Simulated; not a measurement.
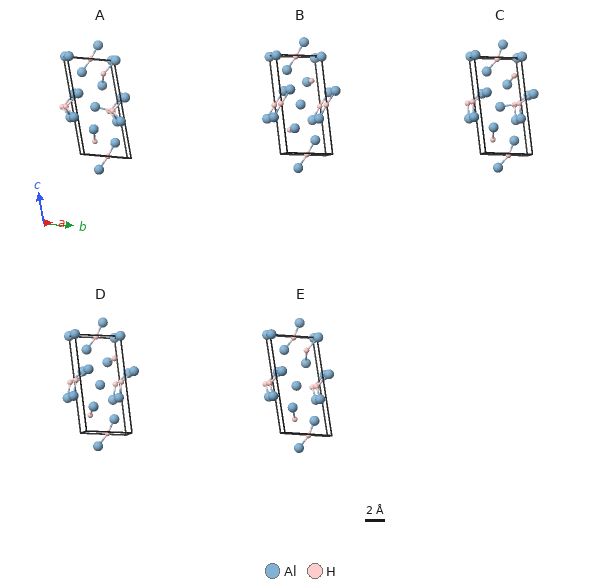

5 geometries from one relaxation of a crystal of Al₂H (a generated structure, set up in P1) (coarse preliminary run), in shuffled order. A ball-and-stick model of the cell of the calculation, seen from a free direction.

Method: DFT PBE, scalar-relativistic, plane waves, PAW. (plane-wave cutoff 420 eV; k-point mesh 6 × 4 × 2; occupations gaussian; smearing width 0.2 eV; no spin polarisation; cell and atoms relaxed; force threshold 0.025 eV/Å; at most 60 steps)

> Order the frames from highest to lowest energy.

B, D, C, E, A. They are steps 0, 4, 7, 11, 20, at +168 meV per atom, +114 meV per atom, +58.6 meV per atom, +12.9 meV per atom relative to the last. Over 18 accepted moves (20 points after the start) the energy falls by 168 meV per atom. Largest force component: 0.71 eV/Å at the start, 0.019 eV/Å at the end. Pressure: 0.30 GPa at the start and 0.04 GPa at the end. The line search rejected the trial step at point 14 of the run. The SCF was repeated once at an unchanged geometry on a basis and grid sized afresh for the cell, which shifted the energy by 0.2 meV per atom at most. An H atom moves most relative to the cell: 1.35 Å along [0 1 −1]. By element the largest moves are H 1.35 Å, Al 0.71 Å. Cell: a 3.370 → 2.864 Å (−15.0 %), b 4.975 → 5.232 Å (+5.2 %), c 10.646 → 10.676 Å (+0.3 %), α 96.7° → 102.7°, β 94.8° → 97.4°, γ 90.3° → 97.6°. Volume −13.6 %. Near-neighbour distances that change, for instance: Al–H 3.635 → 1.912 Å, Al–H 2.966 → 1.951 Å, Al–H 2.851 → 1.893 Å, Al–H 2.824 → 1.932 Å. New bonds form: Al–H (2.85 → 1.89 Å). The space group stays P1 (No. 1). The run took 3.5 min on 1 thread of Arm Neoverse V2, on a shared host, peak memory 0.39 GiB.
